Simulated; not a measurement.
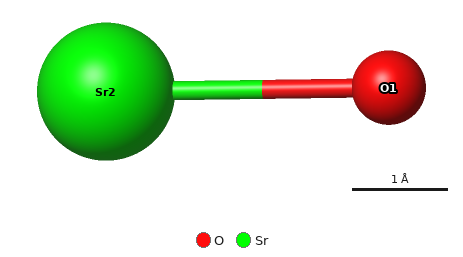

Fig. 1: The input geometry (ball-and-stick view, seen on its broad side; atoms are numbered from 1 in the order of the input). Sticks mark near contacts.

SrO: single-point calculation

- system: SrO, SMILES [O][Sr]
- method: CAM-B3LYP/STO-3G, RKS

A bond length was changed on purpose from its optimised value.

Input file
```yaml
crystal:
  periodic: [false, false, false]
  atoms:
    - {symbol: O, position_ang: [0.000000, 0.000000, -1.001630]}
    - {symbol: Sr, position_ang: [0.000000, 0.000000, 2.003170]}
basis:
  gaussian:
    orbitals: STO-3G
hamiltonian:
  xc: {name: CAM-B3LYP}
accuracy: high
```

Machine: 1 thread of Arm Neoverse V1, 24 GiB of memory available, shared host.

Command:
```bash
dft run input.yaml --threads 1 --pin off --max-ram 2610MiB --events-out events.jsonl --progress --plain --runs-dir runs
```

What the program printed
```
Functional definition: CAM-B3LYP
  name "CAM-B3LYP"
  parameter alpha = 0.19
  parameter beta = 0.46
  parameter omega = 0.33/bohr
  parameter ac = 0.81
  exchange = (1 - alpha - beta)*b88_x + beta*b88_x_sr(omega) + alpha*exact_x + beta*exact_x_lr(omega)
  correlation = (1 - ac)*vwn5_c + ac*lyp_c
365 factors; integrals over basis functions are off by at most 4.9e-9 eV
115 factors; integrals over basis functions are off by at most 1.6e-9 eV
mean field evaluation 1: about -86364.7789 eV, gradient 4.0e1 eV
mean field evaluation 2: about -86106.9696 eV, gradient 2.1e2 eV
mean field evaluation 4: about -86364.6297 eV, gradient 4.0e1 eV
mean field evaluation 8: about -86386.1678 eV, gradient 3.2e-1 eV
mean field evaluation 16: about -86385.6715 eV, gradient 5.8e0 eV
mean field -86386.17576116 eV, -3174.6334045695 hartree, gradient 3.1e-8 eV, S^2 0.000000; 1 other end points of the search recorded, 0 dependent functions left out
reference -86386.17577280 eV, -3174.6334049975 hartree; 23, 23 occupied and 4, 4 virtual orbitals, 365 factors
Total energy: -86386.17577280 eV, -3174.6334049975 hartree
```

Key numbers

```csv
quantity,value
outcome,converged
total energy,−3174.633405 hartree
basis functions,27
SCF solution under orbital rotations,stable
wall time,2.5 s
peak memory,0.1 GiB
```
